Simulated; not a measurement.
# Thickness series of a ZrC/MoSe2/Sc junction, part 5 of 5

Wanted: T(E), the conductance and its decay constant for ZrC/MoSe2/Sc. The lower electrode is ZrC rock salt(111), the upper one Sc hcp(0001); the barrier is MoSe2 3R layers (two layers in the relaxed core). In the first transport cell, after relaxation, the nearest pair of electrode and barrier is Zr–Se at 2.77 Å, along the normal, at the lower face and Sc–Se at 2.73 Å, along the normal, at the upper one. All share a net of side 3.3 Å, which strains the lower electrode by -0.9 %, the upper one by -0.6 % and the barrier by +0.0 %, against typed lattice constants near PBE's. The first steps treat the bulk electrodes alone.

PBE+D3(BJ) DFT, plane waves, PAW files (the session's first sound run).

So far, transmission at the Fermi level (a spin, zone mean): step 5 (transmission over a wide range of energy) 0.0108; step 6 (conductance, atomic planes in the barrier 3, gap between the electrodes 8.87 Å) 0.0488; step 7 (conductance on a fine mesh, 32 atoms) 0.0130. Also channels of the lower lead: step 5 0.292; step 7 0.273.

## Step 8: Conductance, atomic planes in the barrier 9, gap between the electrodes 21.43 Å

Level of this step: PBE DFT, plane waves, PAW files; ballistic transmission by layer matching between semi-infinite leads.

System of this step: ZrC/MoSe2/Sc. The cell holds 35 atoms: 8 Zr, 7 C, 6 Se, 3 Mo and 11 Sc. Cell: a = 3.300 Å, b = 3.300 Å, c = 79.257 Å, α = 90.0°, β = 90.0°, γ = 120.0°. Regions: left electrode, 15 atoms (8 Zr and 7 C); barrier, 9 atoms (6 Se and 3 Mo); right electrode, 11 atoms (11 Sc). Vacuum lies along c.

Barrier layers are added or taken out in the middle, and the relaxed faces stay.

File input.yaml:

```yaml
crystal:
  lattice:
    - [3.3, 0.0, 0.0]
    - [-1.65, 2.8578838325, 0.0]
    - [0.0, 0.0, 79.2572136683]
  atoms:
    - { symbol: Zr, position: [0.33333333, 0.66666667, 0.0883200364] }
    - { symbol: C, position: [0.66666667, 0.33333333, 0.1053557083] }
    - { symbol: Zr, position: [0.0, 0.0, 0.1223913801] }
    - { symbol: C, position: [0.33333333, 0.66666667, 0.1394270519] }
    - { symbol: Zr, position: [0.66666667, 0.33333333, 0.1564627237] }
    - { symbol: C, position: [0.0, 0.0, 0.1734983955] }
    - { symbol: Zr, position: [0.33333333, 0.66666667, 0.1905340673] }
    - { symbol: C, position: [0.66666667, 0.33333333, 0.2075697391] }
    - { symbol: Zr, position: [0.0, 0.0, 0.2246054109] }
    - { symbol: C, position: [0.33333333, 0.66666667, 0.2416410827] }
    - { symbol: Zr, position: [0.66666667, 0.33333333, 0.2586767545] }
    - { symbol: C, position: [0.0, 0.0, 0.2757124263] }
    - { symbol: Zr, position: [0.33333333, 0.66666667, 0.2927480981] }
    - { symbol: C, position: [0.66666667, 0.33333333, 0.3097837699] }
    - { symbol: Zr, position: [0.0, 0.0, 0.322255196] }
    - { symbol: Se, position: [0.0, 0.0, 0.3571464797] }
    - { symbol: Mo, position: [0.66666667, 0.33333333, 0.3784217607] }
    - { symbol: Se, position: [0.0, 0.0, 0.3994564652] }
    - { symbol: Se, position: [0.66666667, 0.33333333, 0.4366348723] }
    - { symbol: Mo, position: [0.33333333, 0.66666667, 0.4576025525] }
    - { symbol: Se, position: [0.66666667, 0.33333333, 0.478637257] }
    - { symbol: Se, position: [0.33333333, 0.66666667, 0.5158156641] }
    - { symbol: Mo, position: [0.0, 0.0, 0.5367833442] }
    - { symbol: Se, position: [0.33333333, 0.66666667, 0.5581743655] }
    - { symbol: Sc, position: [0.33333333, 0.66666667, 0.5925907301] }
    - { symbol: Sc, position: [0.66666667, 0.33333333, 0.6240910337] }
    - { symbol: Sc, position: [0.33333333, 0.66666667, 0.6560453593] }
    - { symbol: Sc, position: [0.66666667, 0.33333333, 0.6879996848] }
    - { symbol: Sc, position: [0.33333333, 0.66666667, 0.7199540103] }
    - { symbol: Sc, position: [0.66666667, 0.33333333, 0.7519083359] }
    - { symbol: Sc, position: [0.33333333, 0.66666667, 0.7838626614] }
    - { symbol: Sc, position: [0.66666667, 0.33333333, 0.8158169869] }
    - { symbol: Sc, position: [0.33333333, 0.66666667, 0.8477713125] }
    - { symbol: Sc, position: [0.66666667, 0.33333333, 0.879725638] }
    - { symbol: Sc, position: [0.33333333, 0.66666667, 0.9116799636] }
kpoints:
  mp_grid: { grid: [12, 12, 1] }
scf:
  occupations: { method: fermi_dirac, width: 0.1 }
  max_iter: 150
hamiltonian:
  xc: pbe
output:
  transmission:
    kmesh: [30, 30]
    e_range: [-0.26, 0.27]
    de: 0.0375
    leads: [[6, 8], [29, 31]]
```

Launch:

```sh
> dft run input.yaml --threads 4 --pin off --max-ram 10240MiB --backend cpu --events-out ev --progress --plain --runs-dir out
```

Numbers of over 12 decimals in the logs are rounded to 6 here.

What it wrote:

```text
[...]
Crystal: 35 atoms, lattice volume = 747.476 Å³
Basis set: ecut = 420 eV, 14893 PW (Γ)
Bands: 230, of which v1, the nominal top of the filled ones, is band 192 counted from 1 (191 counted from 0)
Symmetry: 6 space group operations
[...]
k-points: 19 of 144 (time reversal used)
[...]
channels       : 2.733333e-1 a spin
[...]
slowest decay  : 0.0293 /Å at (0.1000, 0.0333)
[...]
filled         : 4.6 meV under the level at which it is neutral
    channels       : 1.406667e0 a spin
[...]
slowest decay  : 0.0358 /Å at (0.3333, 0.3000)
  junction   : crystal 0 to crystal 1, 17.66 to 56.49 Å
    transmission   : 1.268692e-3 a spin
[...]
resistance     : 1.3152e0 Ω µm² beyond half of each lead's own
[key lines of the parts left out:]
SCF converged after 14 iterations
Free energy (F): -106419.445522 eV
Fermi energy:    10.163435 eV
```

The job ended after 5.5 min (4 threads of Arm Neoverse V2, shared host; peak memory 4.9 GiB).

G = 7.6e11 S/m² (1/G = 1.32 Ω µm²), 0.083 times the step before of this kind. The largest error estimate is 76 %, from the mesh across the current. In the worse lead the potential repeats within 6.4 meV, which the program lets pass, though it still puts 19 % of error on the junction's conductance through them.

## Step 9: Side by side

Times are for 4 threads of Arm Neoverse V2, shared host. The series side by side:

```
no.  gap between the electrodes (Å)  junction conductance (S/m²)  resistance-area product beyond the leads (Ω um²)     time  memory (GiB)
  1                            8.87                      3.49e13                                           0.02608  3.1 min           3.4
  2                           15.15                      9.12e12                                            0.1071  4.2 min           4.1
  3                           21.43                      7.59e11                                             1.315  5.5 min           4.9
```

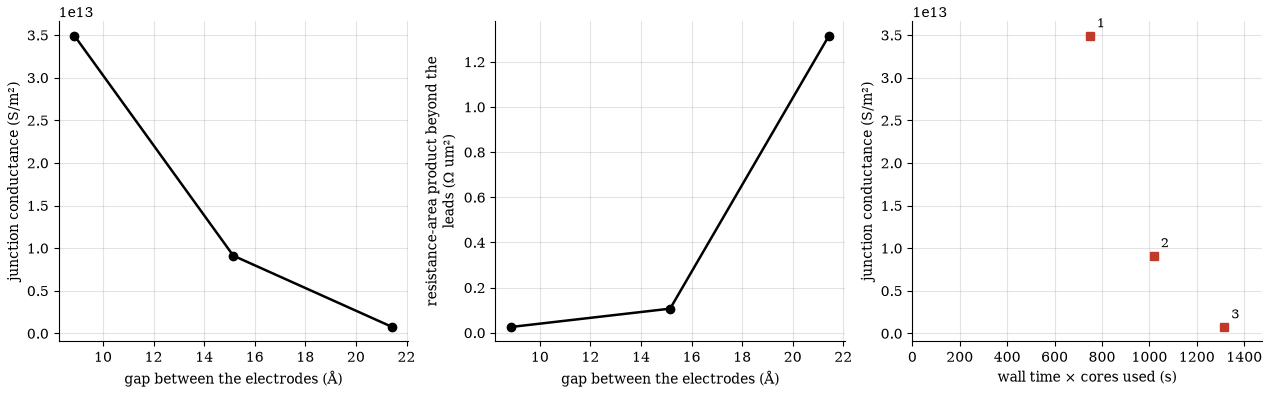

The series as plots; the last panel sets the first result against cost, with the runs numbered as in the table.

The runs together. Table of transmission, zone mean by energy, zero at the Fermi level:

```
energy (eV)     8.87    15.15    21.43
     -0.260  0.00823  0.00116   5.0e-5
     -0.223  0.00750  0.00208   4.8e-5
     -0.185   0.0104  0.00160   6.5e-5
     -0.147   0.0184  0.00749   4.2e-4
     -0.110   0.0204  0.00888   6.1e-4
     -0.072   0.0372   0.0105   7.2e-4
     -0.035   0.0320  0.00949   6.0e-4
      0.003   0.0488   0.0130  0.00127
      0.040   0.0462   0.0118  0.00104
      0.077   0.0552   0.0112   7.3e-4
      0.115   0.0618  0.00893   5.5e-4
      0.152   0.0645  0.00723   4.2e-4
      0.190   0.0642  0.00536   3.1e-4
      0.228   0.0679   0.0101   6.2e-4
      0.265   0.0657  0.00786   4.6e-4
```

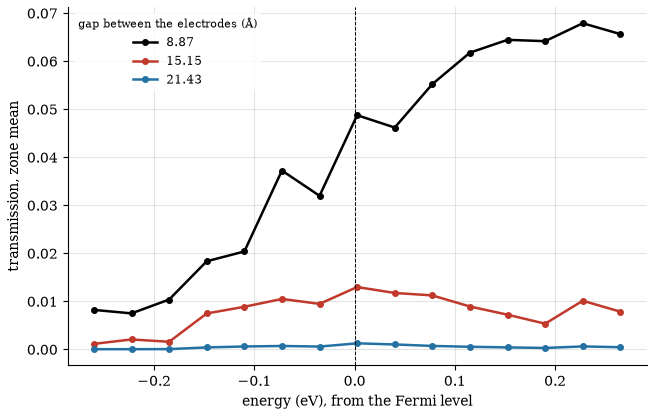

Transmission, zone mean against energy.

## Step 10: Fit against thickness

This step: Fit of the logarithm of the conductance against the barrier's thickness, from PBE DFT, plane waves, PAW files.

No new run: the logarithm is fitted against the thickness.

Numbers from this step:

```
decay constant of the conductance : 0.31 Å⁻¹
r.m.s. misfit of ln G             : 0.27
```

From the end points alone, β = ln(3.49e+13 / 7.59e+11) / 12.56 Å = 3.83 / 12.56 Å = 0.30 Å⁻¹. One end point carries an error estimate of 76 %; a factor of 1.8 on it would move β by 0.04 Å⁻¹.

## Step 11: The same cell, other settings, 32 atoms

This step: PBE DFT, plane waves, PAW files; ballistic transmission by layer matching between semi-infinite leads; changed: scf.convergence.dr2_threshold = 1e-05.

System of this step: ZrC/MoSe2/Sc. The cell holds 32 atoms: 8 Zr, 7 C, 4 Se, 2 Mo and 11 Sc. Its edges and angles: a = 3.300 Å, b = 3.300 Å, c = 72.982 Å, α = 90.0°, β = 90.0°, γ = 120.0°. Regions: left electrode, 15 atoms (8 Zr and 7 C); barrier, 6 atoms (4 Se and 2 Mo); right electrode, 11 atoms (11 Sc). Vacuum lies along c.

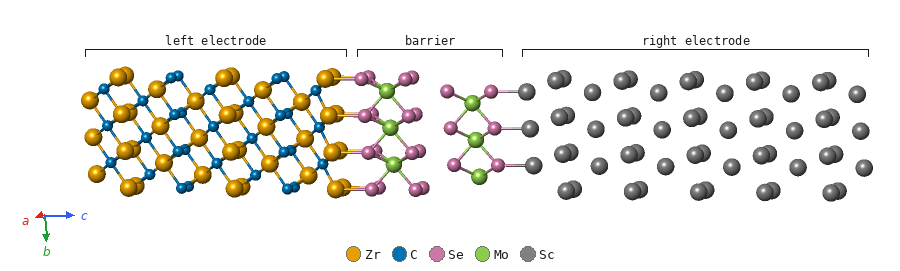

The cell of this step (zirconium orange, carbon blue, selenium pink, molybdenum green, scandium grey). Bonds to atoms that aren't drawn are left out. 1×3×1 cells are drawn. Some periodic images of atoms are drawn too.

It is meant to test whether the numerical route changes the result or only the time. Where the input is shown as a difference, that is against the step before, not the twin.

File input.yaml:

```yaml
crystal:
  lattice:
    - [3.3, 0.0, 0.0]
    - [-1.65, 2.8578838325, 0.0]
    - [0.0, 0.0, 72.9815647372]
  atoms:
    - { symbol: Zr, position: [0.33333333, 0.66666667, 0.095914633] }
    - { symbol: C, position: [0.66666667, 0.33333333, 0.1144151939] }
    - { symbol: Zr, position: [0.0, 0.0, 0.1329157548] }
    - { symbol: C, position: [0.33333333, 0.66666667, 0.1514163156] }
    - { symbol: Zr, position: [0.66666667, 0.33333333, 0.1699168765] }
    - { symbol: C, position: [0.0, 0.0, 0.1884174374] }
    - { symbol: Zr, position: [0.33333333, 0.66666667, 0.2069179982] }
    - { symbol: C, position: [0.66666667, 0.33333333, 0.2254185591] }
    - { symbol: Zr, position: [0.0, 0.0, 0.2439191199] }
    - { symbol: C, position: [0.33333333, 0.66666667, 0.2624196808] }
    - { symbol: Zr, position: [0.66666667, 0.33333333, 0.2809202417] }
    - { symbol: C, position: [0.0, 0.0, 0.2994208025] }
    - { symbol: Zr, position: [0.33333333, 0.66666667, 0.3179213634] }
    - { symbol: C, position: [0.66666667, 0.33333333, 0.3364219243] }
    - { symbol: Zr, position: [0.0, 0.0, 0.3499657621] }
    - { symbol: Se, position: [0.0, 0.0, 0.3878573302] }
    - { symbol: Mo, position: [0.66666667, 0.33333333, 0.4109620622] }
    - { symbol: Se, position: [0.0, 0.0, 0.4338055306] }
    - { symbol: Se, position: [0.66666667, 0.33333333, 0.4741808907] }
    - { symbol: Mo, position: [0.33333333, 0.66666667, 0.4969515714] }
    - { symbol: Se, position: [0.66666667, 0.33333333, 0.5201819961] }
    - { symbol: Sc, position: [0.66666667, 0.33333333, 0.557557807] }
    - { symbol: Sc, position: [0.0, 0.0, 0.5917668062] }
    - { symbol: Sc, position: [0.66666667, 0.33333333, 0.6264688685] }
    - { symbol: Sc, position: [0.0, 0.0, 0.6611709308] }
    - { symbol: Sc, position: [0.66666667, 0.33333333, 0.6958729931] }
    - { symbol: Sc, position: [0.0, 0.0, 0.7305750554] }
    - { symbol: Sc, position: [0.66666667, 0.33333333, 0.7652771177] }
    - { symbol: Sc, position: [0.0, 0.0, 0.79997918] }
    - { symbol: Sc, position: [0.66666667, 0.33333333, 0.8346812424] }
    - { symbol: Sc, position: [0.0, 0.0, 0.8693833047] }
    - { symbol: Sc, position: [0.66666667, 0.33333333, 0.904085367] }
kpoints:
  mp_grid: { grid: [12, 12, 1] }
scf:
  occupations: { method: fermi_dirac, width: 0.1 }
  max_iter: 150
  convergence: { dr2_threshold: 1.0e-05 }
hamiltonian:
  xc: pbe
output:
  transmission:
    kmesh: [12, 12]
    e_range: [-4, 2]
    de: 0.1
    leads: [[6, 8], [26, 28]]
  dos: { projected: true, e_range: [-6, 5], de: 0.05 }
  write_potential: true
  write_density: true
  volumetric_format: npy
```

What it wrote:

```text
[...]
Crystal: 32 atoms, lattice volume = 688.290 Å³
Basis set: ecut = 420 eV, 13659 PW (Γ)
Bands: 203, of which v1, the nominal top of the filled ones, is band 169 counted from 1 (168 counted from 0)
Symmetry: 6 space group operations
[...]
k-points: 19 of 144 (time reversal used)
[...]
SCF iter   1: F=—  HF=-90524.446082 eV  |F-HF|=—  |Δ(HF+E_count)|=         —  Δρ=1.72e-2  dr2=7.20e2  ethr=1.77e-3  ⟨swp⟩=8.5  Hψ=15585  notcnv=0
[...]
SCF iter  11: F=-90523.302896 eV  HF=-90523.302896 eV  |F-HF|=1.92e-7  |Δ(HF+E_count)|=   4.52e-8  Δρ=1.72e-6  dr2=2.31e-7  ethr=5.91e-10  ⟨swp⟩=1.0  Hψ=8675  notcnv=0
SCF 1 converged in 11 iterations: F = -90523.302896 eV  dr2 = 2.31e-7
[...]
transmission: 126 of 1235 steps passed
transmission: 248 of 1235 steps passed
[...]
transmission: 1235 of 1235 steps passed
[...]
SCF converged after 11 iterations
an eigenvalue changed by more than its tolerance at an iteration that met the thresholds in force, so the SCF went on 1 time: the last check found none over its tolerance
Free energy (F): -90523.302896 eV
[...]
Internal energy: -90522.287212 eV  (E = F + TS)
E sigma→0 (E₀):  -90522.795054 eV
Entropy (-TS):   -1.015684 eV (-31.740 meV/atom)
Fermi energy:    9.888804 eV
[...]
--- Band table (eV; the first three rows and the last of 19) ---
  k-point 0: bands = [... 165 lower, 10.6531, 10.6990, 10.7208, 10.7208, 10.8533, 10.8726, 11.0976, 11.1126, ... 30 higher]
  k-point 1: bands = [... 165 lower, 10.4546, 10.5002, 10.5663, 10.6085, 10.7315, 10.7771, 10.8827, 10.8887, ... 30 higher]
  k-point 2: bands = [... 165 lower, 10.1045, 10.1263, 10.1603, 10.2360, 10.3302, 10.3808, 10.5783, 10.7710, ... 30 higher]
  k-point 18: bands = [... 165 lower, 9.4581, 9.4692, 9.5960, 9.6427, 9.6876, 9.8730, 9.8800, 9.9508, ... 30 higher]
--- Transmission ---
  basis      : 85 plane waves across, 65 finite elements along
  points     : 19, standing for a mesh of 12 x 12
[...]
channels       : 2.916667e-1 a spin
[...]
slowest decay  : 0.0497 /Å at (0.1667, 0.0000)
[...]
channels       : 1.500000e0 a spin
[...]
slowest decay  : 0.0922 /Å at (0.3333, 0.3333)
  junction   : crystal 0 to crystal 1, 17.66 to 50.22 Å
    transmission   : 1.077642e-2 a spin
[...]
```

It took 4.1 min on 4 threads; peak memory 4.8 GiB; 16 min of CPU time.

This number moved little. The transmission at the Fermi level, both spins, is 0.0216 against 0.0216 in the twin: no change within 1 %.

The two runs compared:

```
                                           quantity   this run  sound run  difference
                                   free energy (eV)  -90523.30  -90523.30      1.6e-7
                                  Fermi energy (eV)     9.8888     9.8888      2.0e-5
transmission at the Fermi level (a spin, zone mean)   0.010776   0.010777     -8.8e-7
             potential step in the lower lead (meV)        6.4        6.5     -0.1000
```

## Step 12: A check of the settings, 29 atoms

This step: PBE DFT, plane waves, PAW files; ballistic transmission by layer matching between semi-infinite leads; changed: output.transmission.temperature = 0.5.

System of this step: ZrC/MoSe2/Sc. The cell holds 29 atoms: 8 Zr, 7 C, 2 Se, 1 Mo and 11 Sc. Cell: a = 3.300 Å, b = 3.300 Å, c = 66.706 Å, α = 90.0°, β = 90.0°, γ = 120.0°. Regions: left electrode, 15 atoms (8 Zr and 7 C); barrier, 3 atoms (2 Se and 1 Mo); right electrode, 11 atoms (11 Sc). Vacuum lies along c.

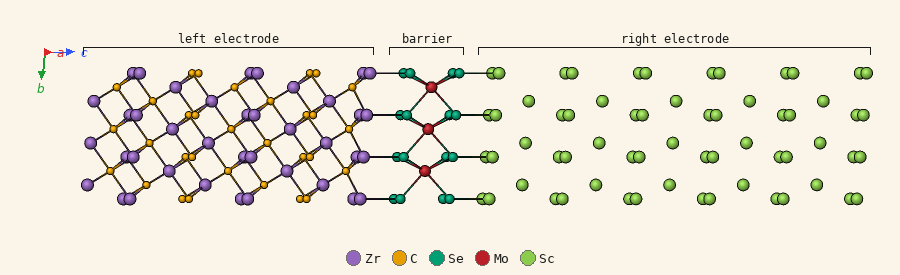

The cell of this step (zirconium purple, carbon orange, selenium teal, molybdenum red, scandium green). 1×3×1 cells are drawn. Some periodic images of atoms are drawn too.

This run repeats an earlier one, its twin (the conductance run, 3 atomic planes between the electrodes), with one setting changed (output.transmission.temperature; files written aside). The setting was drawn as a possible misstep, on purpose. Where the input is shown as a difference, that is against the step before, not the twin.

File input.yaml:

```yaml
crystal:
  lattice:
    - [3.3, 0.0, 0.0]
    - [-1.65, 2.8578838325, 0.0]
    - [0.0, 0.0, 66.7059158061]
  atoms:
    - { symbol: Zr, position: [0.33333333, 0.66666667, 0.104938219] }
    - { symbol: C, position: [0.66666667, 0.33333333, 0.1251793005] }
    - { symbol: Zr, position: [0.0, 0.0, 0.145420382] }
    - { symbol: C, position: [0.33333333, 0.66666667, 0.1656614636] }
    - { symbol: Zr, position: [0.66666667, 0.33333333, 0.1859025451] }
    - { symbol: C, position: [0.0, 0.0, 0.2061436266] }
    - { symbol: Zr, position: [0.33333333, 0.66666667, 0.2263847082] }
    - { symbol: C, position: [0.66666667, 0.33333333, 0.2466257897] }
    - { symbol: Zr, position: [0.0, 0.0, 0.2668668712] }
    - { symbol: C, position: [0.33333333, 0.66666667, 0.2871079528] }
    - { symbol: Zr, position: [0.66666667, 0.33333333, 0.3073490343] }
    - { symbol: C, position: [0.0, 0.0, 0.3275901158] }
    - { symbol: Zr, position: [0.33333333, 0.66666667, 0.3478311973] }
    - { symbol: C, position: [0.66666667, 0.33333333, 0.3680722789] }
    - { symbol: Zr, position: [0.0, 0.0, 0.3828903121] }
    - { symbol: Se, position: [0.0, 0.0, 0.4243466941] }
    - { symbol: Mo, position: [0.66666667, 0.33333333, 0.4496251042] }
    - { symbol: Se, position: [0.0, 0.0, 0.4750410321] }
    - { symbol: Sc, position: [0.0, 0.0, 0.5159331348] }
    - { symbol: Sc, position: [0.33333333, 0.66666667, 0.5533604943] }
    - { symbol: Sc, position: [0.0, 0.0, 0.591327304] }
    - { symbol: Sc, position: [0.33333333, 0.66666667, 0.6292941136] }
    - { symbol: Sc, position: [0.0, 0.0, 0.6672609232] }
    - { symbol: Sc, position: [0.33333333, 0.66666667, 0.7052277329] }
    - { symbol: Sc, position: [0.0, 0.0, 0.7431945425] }
    - { symbol: Sc, position: [0.33333333, 0.66666667, 0.7811613521] }
    - { symbol: Sc, position: [0.0, 0.0, 0.8191281618] }
    - { symbol: Sc, position: [0.33333333, 0.66666667, 0.8570949714] }
    - { symbol: Sc, position: [0.0, 0.0, 0.895061781] }
kpoints:
  mp_grid: { grid: [12, 12, 1] }
scf:
  occupations: { method: fermi_dirac, width: 0.1 }
  max_iter: 150
hamiltonian:
  xc: pbe
output:
  transmission:
    kmesh: [30, 30]
    e_range: [-0.26, 0.27]
    de: 0.0375
    leads: [[6, 8], [23, 25]]
    temperature: 0.5
```

What it wrote:

```text
Error: invalid value for `output.transmission.temperature`: must be finite and ≥ 1.2; got 0.5 K
```

Elapsed: 0.05 s, on 4 threads; peak memory 0.12 GiB.

The program refused the input before any cycle.

The program's message: “Error: invalid value for `output.transmission.temperature`: must be finite and ≥ 1.2; got 0.5 K”

The change that led to it: output.transmission.temperature = 0.5.

## Step 13: Results

```
1/G at 8.87 Å gap : 0.0286 Ω um²
1/G at 21.4 Å gap : 1.32 Ω um²
decay constant β  : 0.31 Å⁻¹
```

A fit of ln G against d gives β = 0.31 Å⁻¹, and step by step the slopes are 0.21 and 0.40 Å⁻¹. They differ by more than a fifth, so the fit is an average; how much of this is a real bend and how much error of the runs wasn't traced. At the Fermi level the layers of the barrier in the wide-window run (6 planes) hold from 0.084 to 1.0 states an eV and atom: none is empty there, through tails of the electrodes' states or through bands of its own. The program's largest error estimate on these conductances is 76 %, from the mesh across the current, in the run that gave 7.6e11 S/m². No spin-orbit coupling, phonons, disorder or image charges enter; the interfaces are ordered, one cell wide and lattice-matched by strain. Semilocal gaps are too small, which can bring a band edge of the barrier nearer to the Fermi level than it is.

[Logs are printed without paths, hosts, clocks, repeated set-up lines and the standing remarks that a program may print on its own settings, such as how far it seeks lower states.]

[Hosts, paths, dates, database ids (printed as entryN), source tags and the programs' standing remarks are cut or masked in the printed files.]
